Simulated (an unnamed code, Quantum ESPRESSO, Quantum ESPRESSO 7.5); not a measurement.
## honeycomb BP, 3 layers, AB stacking: response to a perpendicular field

Aim: how honeycomb BP, 3 layers, AB stacking screens a field along its normal, and what the field does to its bands.

Program: Quantum ESPRESSO 7.5. Level of theory: plane-wave DFT, PBEsol, GBRV ultrasoft pseudopotentials (geometry and cross-check by the unnamed code with PAW datasets; geometry under PBE-D3(BJ)). Results are calculated unless marked as measured.

### Step 1. Set-up

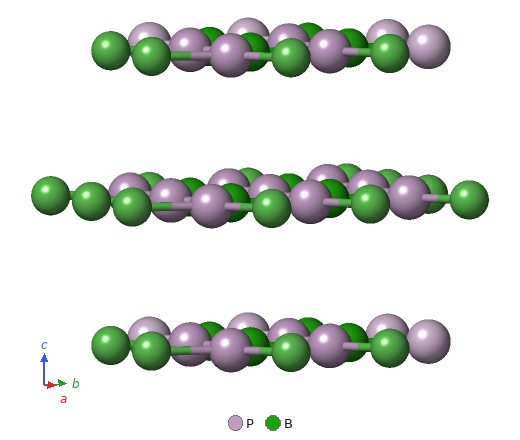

The starting structure, seen from the side, with the c axis up (phosphorus pink, boron green). 2×2×1 cells are drawn. Some periodic images of atoms are drawn too.

The cell holds 6 atoms: 3 P and 3 B. Its edges and angles: a = 3.210 Å, b = 3.210 Å, c = 23.600 Å, α = 90.0°, β = 90.0°, γ = 120.0°. It derives from BP. Vacuum lies along c.

This sheet is a model structure: its symmetry is held, and its stability is not tested here.

### Step 2. Relaxation with the unnamed code

A relaxation in the unnamed code fixes the structure of this slab for the runs on it.

The input, input.yaml:

```yaml
crystal:
  lattice:
    - [3.21, 0.0, 0.0]
    - [-1.605, 2.7799415461, 0.0]
    - [0.0, 0.0, 23.6]
  atoms:
    - { symbol: P, position: [0.6666666667, 0.3333333333, 0.3601694915] }
    - { symbol: B, position: [0.3333333333, 0.6666666667, 0.3601694915] }
    - { symbol: P, position: [0.0, 0.0, 0.5] }
    - { symbol: B, position: [0.6666666667, 0.3333333333, 0.5] }
    - { symbol: P, position: [0.6666666667, 0.3333333333, 0.6398305085] }
    - { symbol: B, position: [0.3333333333, 0.6666666667, 0.6398305085] }
kpoints:
  mp_grid: { grid: [12, 12, 1] }
hamiltonian:
  xc: pbe
  dispersion: d3bj
scf:
  occupations: { method: fermi_dirac, width: 0.05 }
  convergence: { dr2_threshold: 1.0e-08 }
efield:
  axis: 3
  dipole_correction: true
  ramp_position: 0.97
  ramp_width: 0.04
relax:
  f_tol: 0.01
  cell: { fix: [c, alpha, beta] }
output:
  write_potential: true
  write_density: true
  volumetric_format: npy
```

On the command line:

```sh
$ dft run input.yaml --threads 4 --pin off --max-ram 8192MiB --backend cpu --events-out ev --progress --plain --runs-dir out
```

Numbers of over 12 decimals in the logs are rounded to 6 here.

What it wrote:

```text
Warning: relax.cell: scf.convergence.dr2_threshold = 1e-8 eV is looser than the 6e-10 eV advised for a relaxation that steers and ends on the stress (1e-10 eV for each atom of the cell: 6). What an SCF threshold leaves in a stress goes as its square root, and in the free energy as the threshold itself, and one threshold admits the most on a small cell: [figures from the program's tests cut] Set scf.convergence.dr2_threshold to 6e-10 eV or tighter. The threshold is an SCF's pass mark: one that does not reach it within its budget of iterations ends unconverged, or closes short of it on a stop that the run arms, and scf.convergence.dr2_threshold's page says what that costs each kind of run
Engine: dft, aarch64-unknown-linux-gnu
Pseudopotentials: kind: paw
Pseudopotential: P, paw, valence charge 5, recommended cutoff 420 eV (normal), P.paw
Pseudopotential: B, paw, valence charge 3, recommended cutoff 420 eV (normal), B.paw
Functional definition: PBE
  parameter kappa = 0.804
  parameter beta = 0.066725
  exchange = pbe_x(kappa = kappa, mu = beta*pi^2/3)
  correlation = pbe_c(beta = beta)
Crystal: 6 atoms, lattice volume = 210.597 Å³
Basis set: ecut = 420 eV, 4183 PW (Γ), exchange–correlation on 48×48×320 points (8 copies of the dense FFT grid, shifted against one another)
Bands: 18, of which v1, the nominal top of the filled ones, is band 12 counted from 1 (11 counted from 0)
Symmetry: 6 space group operations
k-points: 19 of 144 (time reversal used)
Non-local potential: P, projectors of the file, l = 0: 2, l = 1: 2, l = 2: 2
Non-local potential: B, projectors of the file, l = 0: 2, l = 1: 2, l = 2: 1
PAW form: soft (Blöchl's): semilocal exchange-correlation on the pseudo side does not see the compensation charge
PAW one-centre angular grid: P, 110 points (default); XC on 64 Gauss nodes
PAW one-centre angular grid: B, 110 points (default); XC on 64 Gauss nodes
Initial density: superposition of atomic densities (neutral atoms: chi_scale 0, normalization atom), corrected by the library's trained network
Initial wavefunctions: pseudopotential atomic-orbital guess
Functional: x = pbe(κ = 0.804, μ = 0.219515), c = pbe(β = 0.066725)
SCF iter   1: F=—  HF=-2736.156626 eV  |F-HF|=—  |Δ(HF+E_count)|=         —  Δρ=2.10e-3  dr2=1.89e-2  ethr=1.77e-3  p=-0.001 e·Å  D=-4.47e-4 V/Å  ΔV_dip=0.01 eV  dr2_dipole=8.79e-7  V_vac-E_F(+/−)=4.49/4.48 eV  ⟨swp⟩=9.7  Hψ=2819  notcnv=0
efield: sawtooth ramp at fractional position 0.9700 (set: `efield.ramp_position`, or a place that a band, a saddle search or an elastic batch's reference lends), width 0.0400; the density the first Hamiltonian is built on has a dipole p = -0.001 e·Å; the dipole correction subtracts the counter field D = -4.47e-4 V/Å, which shifts the + side's vacuum level by +0.01 eV against the − side's; the planar-averaged density in the ramp window peaks in size at 5.2e-5 e/Å³
preconditioner: auto → none  [insulator: Δε(μ)=0.695 eV  Ē_g=9.801 eV  σ=0.050 eV  W_gap=1.00  n_scr=14 (ndim 8)  ℏωp=12.5 eV  f_vac=0.540  D(μ)=0.00/eV (n_scr^D=0)  ε∞_Penn≈2.6]
SCF iter   2: F=—  HF=-2736.156666 eV  |F-HF|=—  |Δ(HF+E_count)|=   3.95e-5  Δρ=1.12e-3  dr2=1.71e-2  ethr=7.89e-5  p=0.000 e·Å  D=1.67e-4 V/Å  ΔV_dip=-0.00 eV  dr2_dipole=2.82e-6  V_vac-E_F(+/−)=4.80/4.81 eV  ⟨swp⟩=3.2  Hψ=805  notcnv=0  defer=18
SCF iter   3: F=—  HF=-2736.154032 eV  |F-HF|=—  |Δ(HF+E_count)|=   2.63e-3  Δρ=5.71e-4  dr2=2.06e-3  ethr=7.14e-5  p=-0.000 e·Å  D=-4.02e-4 V/Å  ΔV_dip=0.01 eV  dr2_dipole=3.75e-6  V_vac-E_F(+/−)=4.67/4.66 eV  ⟨swp⟩=2.4  Hψ=577  notcnv=0  defer=16
SCF iter   4: F=—  HF=-2736.154009 eV  |F-HF|=—  |Δ(HF+E_count)|=   2.34e-5  Δρ=2.95e-4  dr2=1.54e-4  ethr=8.57e-6  p=0.000 e·Å  D=4.09e-4 V/Å  ΔV_dip=-0.01 eV  dr2_dipole=8.23e-6  V_vac-E_F(+/−)=4.74/4.75 eV  ⟨swp⟩=2.6  Hψ=460  notcnv=0  defer=16
SCF iter   5: F=—  HF=-2736.154262 eV  |F-HF|=—  |Δ(HF+E_count)|=   2.53e-4  Δρ=1.39e-4  dr2=6.32e-4  ethr=6.43e-7  p=-0.003 e·Å  D=-2.95e-3 V/Å  ΔV_dip=0.07 eV  dr2_dipole=3.34e-4  V_vac-E_F(+/−)=4.82/4.75 eV  ⟨swp⟩=2.8  Hψ=640  notcnv=0  defer=16
SCF iter   6: F=—  HF=-2736.154162 eV  |F-HF|=—  |Δ(HF+E_count)|=   9.94e-5  Δρ=3.64e-5  dr2=4.60e-6  ethr=6.43e-7  p=-0.000 e·Å  D=-1.65e-4 V/Å  ΔV_dip=0.00 eV  dr2_dipole=1.06e-6  V_vac-E_F(+/−)=4.79/4.78 eV  ⟨swp⟩=2.1  Hψ=443  notcnv=0  defer=16
SCF iter   7: F=—  HF=-2736.154151 eV  |F-HF|=—  |Δ(HF+E_count)|=   1.09e-5  Δρ=1.24e-5  dr2=2.59e-7  ethr=1.91e-8  p=-0.000 e·Å  D=-2.56e-5 V/Å  ΔV_dip=0.00 eV  dr2_dipole=1.93e-8  V_vac-E_F(+/−)=4.79/4.79 eV  ⟨swp⟩=2.2  Hψ=549  notcnv=0  defer=17
SCF iter   8: F=—  HF=-2736.154152 eV  |F-HF|=—  |Δ(HF+E_count)|=   6.19e-7  Δρ=1.69e-6  dr2=1.36e-8  ethr=1.08e-9  p=0.000 e·Å  D=1.75e-6 V/Å  ΔV_dip=-0.00 eV  dr2_dipole=5.97e-11  V_vac-E_F(+/−)=4.79/4.79 eV  ⟨swp⟩=2.1  Hψ=558  notcnv=0  defer=17
SCF iter   9: F=-2736.154152 eV  HF=-2736.154152 eV  |F-HF|=1.40e-8  |Δ(HF+E_count)|=   2.50e-8  Δρ=4.74e-7  dr2=6.38e-10  ethr=4.17e-11  p=0.000 e·Å  D=6.37e-7 V/Å  ΔV_dip=-0.00 eV  dr2_dipole=1.42e-12  V_vac-E_F(+/−)=4.79/4.79 eV  ⟨swp⟩=9.9  Hψ=2176  notcnv=0
SCF 1 converged in 9 iterations: F = -2736.154152 eV  dr2 = 6.38e-10
  greatest PAW one-centre occupation: 0.777 electrons in one spin orbital (limit 2), on the P atom at site 4 (counted from 0), in its partial waves of l = 0
relax step   1: F+E_penalty+E_count = -2736.15415195 eV  Δ(F+E_penalty+E_count) = +0.000e0 eV  max|allowed force component| = 1.346e-1 eV/Å  Δτ_max = 0.0000 Å  P = -0.256 GPa  Ω = 210.597 Å³  fix = [c, alpha, beta]  reactions: c +0.670 GPa  (9 SCF iters, accepted)
Crystal: 6 atoms, lattice volume = 209.938 Å³
Basis set: ecut = 420 eV, 4171 PW (Γ), exchange–correlation on 48×48×320 points (8 copies of the dense FFT grid, shifted against one another)
Initial density: handed on by an earlier stage of this run
Initial wavefunctions: those handed on with the density
iter 1 solved again at ethr=2.17e-3 eV; its pass at ethr=3.10e-3 eV (dr2=5.21e-1 eV) is discarded
SCF iter   1: F=—  HF=-2736.300728 eV  |F-HF|=—  |Δ(HF+E_count)|=         —  Δρ=1.41e-2  dr2=5.35e-1  ethr=2.17e-3  p=0.000 e·Å  D=1.55e-7 V/Å  ΔV_dip=-0.00 eV  dr2_dipole=1.71e-10  V_vac-E_F(+/−)=4.76/4.76 eV  ⟨swp⟩=1.0  Hψ=3021  notcnv=0
[...]
SCF iter   5: F=—  HF=-2736.184232 eV  |F-HF|=—  |Δ(HF+E_count)|=   8.71e-6  Δρ=5.48e-5  dr2=5.68e-6  ethr=1.77e-7  p=0.000 e·Å  D=2.72e-4 V/Å  ΔV_dip=-0.01 eV  dr2_dipole=1.72e-6  V_vac-E_F(+/−)=4.73/4.74 eV  ⟨swp⟩=2.6  Hψ=560  notcnv=0  defer=4
SCF iter   6: F=—  HF=-2736.184212 eV  |F-HF|=—  |Δ(HF+E_count)|=   2.01e-5  Δρ=2.71e-5  dr2=1.43e-5  ethr=2.02e-8  p=-0.001 e·Å  D=-5.54e-4 V/Å  ΔV_dip=0.01 eV  dr2_dipole=8.23e-6  V_vac-E_F(+/−)=4.74/4.73 eV  ⟨swp⟩=2.2  Hψ=533  notcnv=0  defer=4  recentre
SCF iter   7: F=—  HF=-2736.184209 eV  |F-HF|=—  |Δ(HF+E_count)|=   3.08e-6  Δρ=1.82e-5  dr2=7.06e-7  ethr=2.02e-8  p=0.000 e·Å  D=9.10e-5 V/Å  ΔV_dip=-0.00 eV  dr2_dipole=1.97e-7  V_vac-E_F(+/−)=4.73/4.74 eV  ⟨swp⟩=2.1  Hψ=484  notcnv=0  defer=4
SCF iter   8: F=—  HF=-2736.184209 eV  |F-HF|=—  |Δ(HF+E_count)|=   1.36e-7  Δρ=4.10e-6  dr2=2.51e-8  ethr=2.51e-9  p=0.000 e·Å  D=2.32e-5 V/Å  ΔV_dip=-0.00 eV  dr2_dipole=4.51e-9  V_vac-E_F(+/−)=4.73/4.74 eV  ⟨swp⟩=2.5  Hψ=496  notcnv=0  defer=4
SCF iter   9: F=-2736.184209 eV  HF=-2736.184209 eV  |F-HF|=3.53e-10  |Δ(HF+E_count)|=   1.27e-8  Δρ=1.07e-6  dr2=1.81e-9  ethr=3.56e-11  p=0.000 e·Å  D=9.00e-6 V/Å  ΔV_dip=-0.00 eV  dr2_dipole=1.76e-11  V_vac-E_F(+/−)=4.73/4.74 eV  ⟨swp⟩=9.8  Hψ=2206  notcnv=0
SCF 3 converged in 9 iterations: F = -2736.184209 eV  dr2 = 1.81e-9
relax step   3: F+E_penalty+E_count = -2736.18420866 eV  Δ(F+E_penalty+E_count) = -1.115e-3 eV  max|allowed force component| = 4.558e-3 eV/Å  Δτ_max = 0.0263 Å  P = -0.023 GPa  Ω = 209.487 Å³  energy of the carried Pulay correction = +2.879e-4 eV  fix = [c, alpha, beta]  reactions: c +0.022 GPa  (9 SCF iters, accepted)
Initial wavefunctions: pseudopotential atomic-orbital guess (no wavefunctions were taken with the density)
iter 1 solved again at ethr=1.28e-6 eV; its pass at ethr=3.10e-3 eV (dr2=3.08e-4 eV) is discarded
SCF iter   1: F=—  HF=-2736.183911 eV  |F-HF|=—  |Δ(HF+E_count)|=         —  Δρ=7.71e-6  dr2=1.61e-8  ethr=1.28e-6  p=0.000 e·Å  D=9.00e-6 V/Å  ΔV_dip=-0.00 eV  dr2_dipole=1.49e-11  V_vac-E_F(+/−)=4.73/4.74 eV  ⟨swp⟩=4.2  Hψ=3847  notcnv=0
efield: sawtooth ramp at fractional position 0.9700 (set: `efield.ramp_position`, or a place that a band, a saddle search or an elastic batch's reference lends), width 0.0400; the density the first Hamiltonian is built on has a dipole p = 0.000 e·Å; the dipole correction subtracts the counter field D = 9.00e-6 V/Å, which shifts the + side's vacuum level by -0.00 eV against the − side's; the planar-averaged density in the ramp window peaks in size at 4.1e-8 e/Å³
eigensolver tolerance schedule: the retry pair's looser diagonalisation over-reported the residual by 19172.92 of it (diagonalisation noise at an unbounded share of the residual, at the tolerance the schedule requests for it); recorded, not acted on — ethr = c·dr2/N_el stays at c = 1.0e-1
preconditioner: auto → none  [insulator: Δε(μ)=0.795 eV  Ē_g=9.836 eV  σ=0.050 eV  W_gap=1.00  n_scr=14 (ndim 8)  ℏωp=12.6 eV  f_vac=0.522  D(μ)=0.00/eV (n_scr^D=0)  ε∞_Penn≈2.6]
SCF iter   2: F=—  HF=-2736.183890 eV  |F-HF|=—  |Δ(HF+E_count)|=   2.14e-5  Δρ=3.90e-6  dr2=6.63e-9  ethr=4.17e-11  p=0.000 e·Å  D=6.46e-6 V/Å  ΔV_dip=-0.00 eV  dr2_dipole=1.43e-10  V_vac-E_F(+/−)=4.73/4.74 eV  ⟨swp⟩=11.5  Hψ=3350  notcnv=0
SCF iter   3: F=-2736.183890 eV  HF=-2736.183890 eV  |F-HF|=1.30e-9  |Δ(HF+E_count)|=   1.95e-8  Δρ=1.81e-6  dr2=6.24e-9  ethr=2.76e-11  p=0.000 e·Å  D=1.50e-5 V/Å  ΔV_dip=-0.00 eV  dr2_dipole=1.17e-9  V_vac-E_F(+/−)=4.73/4.74 eV  ⟨swp⟩=7.2  Hψ=2228  notcnv=0
SCF 4 converged in 3 iterations: F = -2736.183890 eV  dr2 = 6.24e-9
relax step   4: F+E_penalty+E_count = -2736.18389000 eV  Δ(F+E_penalty+E_count) = +3.187e-4 eV  max|allowed force component| = 4.569e-3 eV/Å  Δτ_max = 0.0000 Å  P = -0.025 GPa  Ω = 209.487 Å³  fix = [c, alpha, beta]  reactions: c +0.016 GPa  stress off target by 4.59e-2 GPa on what of the cell is left free  SCF on the basis re-selected at this cell (its energy is not comparable with the rows above)  (3 SCF iters)
basis re-selected at this cell: Δ(F+E_penalty+E_count) = +3.187e-4 eV, ΔP = -0.002 GPa vs the last step (what re-selecting the basis moved, of the pressure what is left beyond the Pulay correction that the steps carried, after the strain that the cell walked since its last selection, with what the two solves' SCF thresholds leave and, on support functions, any second-order correction that the steps lacked; it is no m [...]
SCF converged after 3 iterations
Free energy (F): -2736.183890 eV
Harris-Foulkes:  -2736.183890 eV  (|F-HF|=1.30e-9)
Internal energy: -2736.183871 eV  (E = F + TS)
E sigma→0 (E₀):  -2736.183880 eV
Entropy (-TS):   -0.000019 eV (-0.003 meV/atom)
Fermi energy:    -0.024241 eV
Dipole field:    D = -0.000030 V/Å  (p = -0.000035 e·Å, saw-weighted, corrected)
Work function:   Φ+ = 4.7354 eV   Φ− = 4.7347 eV
Levels:          The Fermi level and band energies are counted from a zero that moves with the ramp; work functions are not
--- Per-component energies (eV) ---
  E_band       = -154.925245
  E_kinetic    = 357.375230
  E_local      = -8011.763397  (includes V_loc(G=0)·N_el)
  E_nonlocal   = 138.106097
  E_hartree    = 3843.708877
  E_xc         = -279.921429
  E_vxc        = -295.028559  (∫ρ·V_xc dr)
  E_paw        = -1944.354176  (= ΣΔE_a)
  E_vpaw       = -31.036079  (= ΣTr[D̂ρ^β])
  E_aug_tail   = 0.000001  (compensation charges beyond the density's cutoff)
  E_efield     = 0.000000  (sawtooth field / dipole correction)
  E_vefield    = 0.000170  (∫n·V_field dr)
  E_ewald      = 3161.880928
  E_disp       = -1.216000  (pairwise vdW)
  E_smearing   = -0.000019  (= −TS)
  E_closure    = 0.000000  (closes the sum)
  Σ components = -2736.183890   (vs F -2736.183890, Δ=0.00e0)
--- Forces (eV/Å), atoms counted from 1 ---
  atom   1  P      0.00000000     0.00000000    -0.00438399
  atom   2  B      0.00000000     0.00000000     0.00055604
  atom   3  P     -0.00000000     0.00000000    -0.00046836
  atom   4  B      0.00000000     0.00000000    -0.00004586
  atom   5  P     -0.00000000     0.00000000     0.00457551
  atom   6  B      0.00000000     0.00000000    -0.00019337
  max |Σ_I F_I| component: 4.00e-5 eV/Å
--- Stress (GPa, compression-positive) ---
       -0.045879       0.000000      -0.000000
        0.000000      -0.045879      -0.000000
       -0.000000      -0.000000       0.016062
  P = ⅓ Tr σ = -0.0252 GPa (-0.252 kbar)
--- Band table (eV; the first three rows and the last of 19) ---
  k-point 0: bands = [... 8 lower, -2.0946, -2.0946, -1.9754, -1.9754, 3.4649, 3.9238, 4.2097, 4.2097, ... 2 higher]
  k-point 1: bands = [... 8 lower, -2.5016, -2.3163, -2.3010, -2.1741, 3.5722, 3.9334, 3.9833, 4.1421, ... 2 higher]
  k-point 2: bands = [... 8 lower, -3.0225, -2.8035, -2.7777, -2.6392, 3.4642, 3.5477, 3.7322, 4.0861, ... 2 higher]
  k-point 18: bands = [... 8 lower, -6.6403, -0.9722, -0.4670, -0.4523, 0.3430, 0.4402, 1.0799, 5.4438, ... 2 higher]
--- Relaxed structure (3 steps of the walk, 3 accepted, 1 SCFs on fresh bases) ---
  F+E_penalty+E_count = -2736.18389000 eV   max|allowed force component| = 4.569e-3 eV/Å   (the final SCF, on the basis selected at the relaxed cell)
  cell:  # Å, volume = 209.4868 Å³
    - [3.201525, -6.272390691477213e-19, 0]
    - [-1.600763, 2.772602, 0]
    - [0, 0, 23.6]
  atoms:
    - { symbol: P, position: [0.666667, 0.333333, 0.351919] }
    - { symbol: B, position: [0.333333, 0.666667, 0.350951] }
    - { symbol: P, position: [-1.953170135845815e-17, -1.8503717076816672e-17, 0.500016] }
    - { symbol: B, position: [0.666667, 0.333333, 0.500016] }
    - { symbol: P, position: [0.666667, 0.333333, 0.648066] }
    - { symbol: B, position: [0.333333, 0.666667, 0.649033] }
```

Wall time 8.6 s (4 threads of Arm Neoverse V1, shared host); peak memory 0.46 GiB; 33 s of CPU time.

Step by step:

| step | energy less that of the first step (eV) | largest force component (eV/Å) | pressure (GPa) | volume (Å³) |
| --- | --- | --- | --- | --- |
| 1 | 0.0000 | 0.1346 | -0.26 | 210.60 |
| 2 | -0.0289 | 0.0169 | -0.18 | 209.94 |
| 3 | -0.0301 | 0.0046 | -0.02 | 209.49 |
| 4* | -0.0297 | 0.0046 | -0.03 | 209.49 |

Relaxation steps marked * repeat the geometry before them on a plane-wave basis chosen anew for their cell, so energy and pressure can jump there.

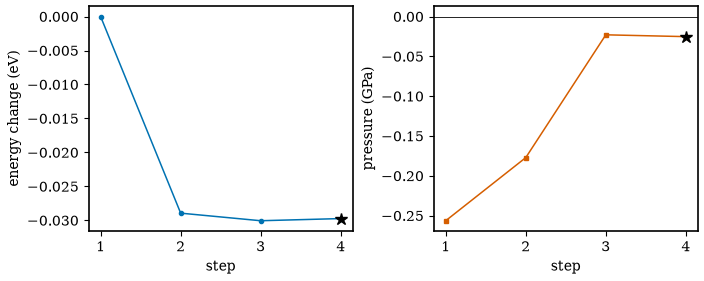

Energy and pressure along the relaxation. Stars mark steps on a basis chosen anew.

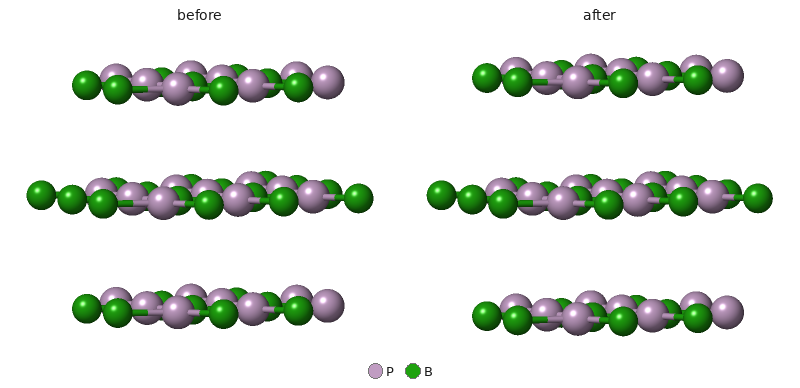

Before and after, at one scale.

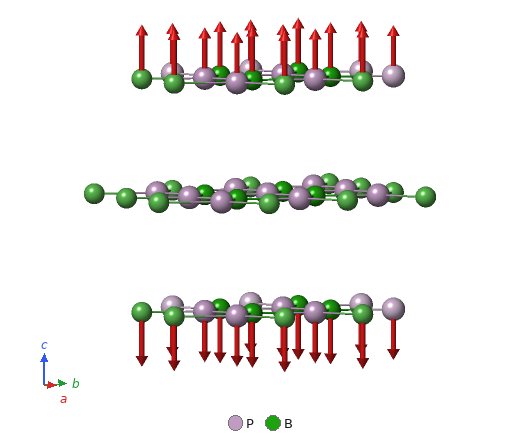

Displacements in the relaxation, exaggerated, measured against the changing cell; the longest in the cell stands for 0.22 Å. 2×2×1 cells are drawn. Some periodic images of atoms are drawn too.

| cell as run | before | after | change |
| --- | --- | --- | --- |
| a (Å) | 3.210 | 3.202 | -0.3 % |
| b (Å) | 3.210 | 3.202 | -0.3 % |

The atoms that moved most (Å, along periodic axes as changes of fractional coordinates times the final cell, across vacuum about the mean position):

| atom | dx | dy | dz | length |
| --- | --- | --- | --- | --- |
| B2 | 0.000 | 0.000 | -0.218 | 0.218 |
| B6 | 0.000 | 0.000 | 0.217 | 0.217 |
| P1 | 0.000 | 0.000 | -0.195 | 0.195 |
| P5 | 0.000 | 0.000 | 0.194 | 0.194 |

The relaxed structure:

```xyz
6
Lattice="3.2015 0.0000 0.0000 -1.6008 2.7726 0.0000 0.0000 0.0000 23.6000" Properties=species:S:1:pos:R:3
P     1.6008    0.9242    8.3053
B     0.0000    1.8484    8.2824
P     0.0000    0.0000   11.8004
B     1.6008    0.9242   11.8004
P     1.6008    0.9242   15.2943
B     0.0000    1.8484   15.3172
```

This step gave:

* free energy: -2736.1839 eV
* Fermi energy: -0.02424 eV
* gap by band count: 0.7953 eV
* symmetry operations: 6
* dipole along the normal: -3.47e-5 e·Å
* vacuum level at the upper face over a Fermi level inside the gap: 4.735 eV
* vacuum level at the lower face over a Fermi level inside the gap: 4.735 eV

(Continued in part 2 of 6.)

[Logs are printed without paths, hosts, clocks, repeated set-up lines and the standing remarks that a program may print on its own settings, such as how far it seeks lower states.]

[Hosts, paths, dates, database ids (printed as entryN), source tags and the programs' standing remarks are cut or masked in the printed files.]

[Maps of the electrostatic potential energy from the unnamed code leave out the sawtooth potential of an applied field or a dipole correction, so their vacuum need not be flat; planar profiles and work functions include it.]
